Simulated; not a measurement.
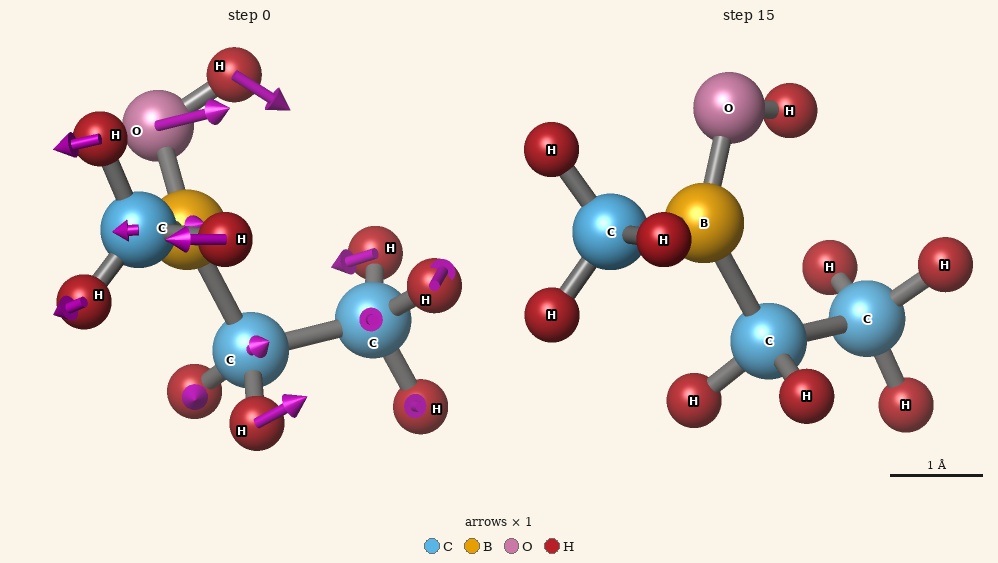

The structure of C3H9BO (coarse preliminary run) before (left) and after (right) a relaxation, at one scale. The purple arrows give the displacements, at their true length.

The picture is a ball-and-stick view, seen from a free direction.

The start comes from a force field.

Method: RKS PBE-D4/def2-SVP. (force threshold 0.03 eV/Å; at most 200 steps)

### Summarise the run.

The O atom moves most after the best rigid fit: 1.05 Å. By element the largest moves are O 1.05 Å, H 0.76 Å, B 0.34 Å, C 0.34 Å. Near-neighbour distances that change, for instance: B–O 1.472 → 1.371 Å, C–H 1.013 → 1.110 Å, C–C 1.459 → 1.533 Å, C–H 1.167 → 1.114 Å. Among the angles between lasting bonds that change: B–O–H 100.8° → 111.5°, C–C–B 109.5° → 116.8°, H–C–H 114.4° → 109.3°. Among other motions, groups turn about B–O by about 85°, B–C by about 55°, B–C by about 20°. Over 15 geometry steps the energy falls by 1.287 eV. The largest force component goes from 4.8 to 0.012 eV/Å.

Run time: a run of the calculation behind this (14 atoms in its input) took 20 s of wall time on 4 threads of Arm Neoverse V2. Command: `dft run in.yaml --threads 4 --pin off --events-out ev --progress --plain --max-ram 10444MiB`. The host was shared with other jobs. The program was a development build.
